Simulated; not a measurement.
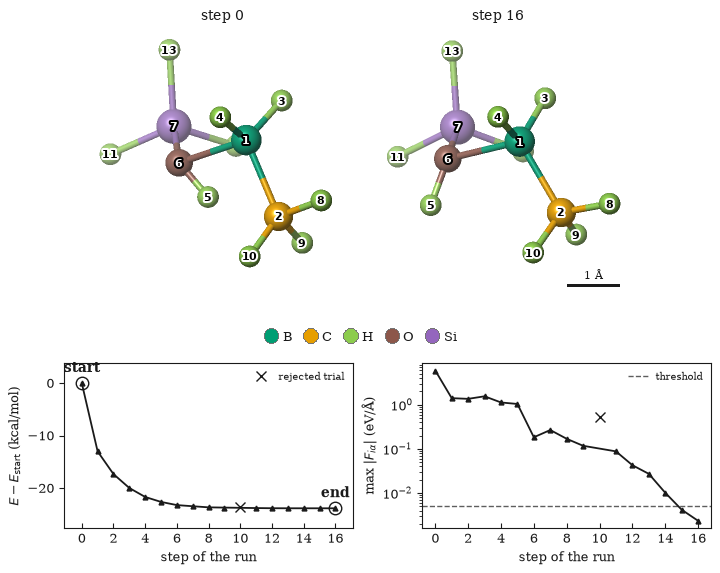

First and last geometry of a relaxation of CH9BOSi (started from a transition state, displaced along its imaginary mode), with the history of the run. Style: ball-and-stick. Shown from a free direction.

All numbers below come from an electronic-structure code, RKS PBE0-D4/def2-TZVP.

Input
```yaml
crystal:
  periodic: [false, false, false]
  atoms:
    - {symbol: B, position_ang: [-0.411087, -0.636757, 0.779782]}
    - {symbol: C, position_ang: [-0.960844, 0.789224, 1.266249]}
    - {symbol: H, position_ang: [-1.091619, -1.150882, -0.099034]}
    - {symbol: H, position_ang: [0.008290, -1.352624, 1.639867]}
    - {symbol: H, position_ang: [0.432727, 0.593261, 0.284145]}
    - {symbol: O, position_ang: [0.964582, -0.034029, -0.029085]}
    - {symbol: Si, position_ang: [1.118595, -0.316217, -1.697546]}
    - {symbol: H, position_ang: [-1.837335, 0.378186, 1.772297]}
    - {symbol: H, position_ang: [-1.340247, 1.537226, 0.542841]}
    - {symbol: H, position_ang: [-0.399148, 1.349611, 2.034945]}
    - {symbol: H, position_ang: [2.405096, 0.288051, -2.119518]}
    - {symbol: H, position_ang: [-0.009937, 0.328150, -2.396472]}
    - {symbol: H, position_ang: [1.121028, -1.773201, -1.978470]}
basis:
  gaussian: {orbitals: def2-TZVP}
hamiltonian: {xc: pbe0, dispersion: d4}
relax: {f_tol: 0.005, max_steps: 200}
```

Run as
```bash
dft run in.yaml --threads 4 --pin off --events-out ev --progress --plain --max-ram 9574MiB
```

> Read the history and describe the run.

It converged. The atom that moves furthest after the best rigid fit is H5 (1.02 Å). By element the largest moves are H 1.02 Å, Si 0.18 Å, O 0.18 Å, C 0.18 Å, B 0.05 Å. Near-neighbour distances that change, for instance: B1–H5 1.572 → 2.242 Å, H5–O6 0.880 → 0.962 Å, B1–O6 1.706 → 1.679 Å, B1–C2 1.604 → 1.591 Å. Bond angles that change, for instance: B1–O6–H5 66.2° → 113.4°, B1–C2–H8 94.6° → 109.3°, C2–B1–O6 96.1° → 106.5°. After 15 accepted moves (16 points after the start) the energy has fallen by 23.9 kcal/mol. The largest force component goes from 6 to 0.0023 eV/Å. The line search rejected the trial step at point 10 of the run, counted from 0. The run took 74 s on 4 threads of Arm Neoverse N1, on a shared host.
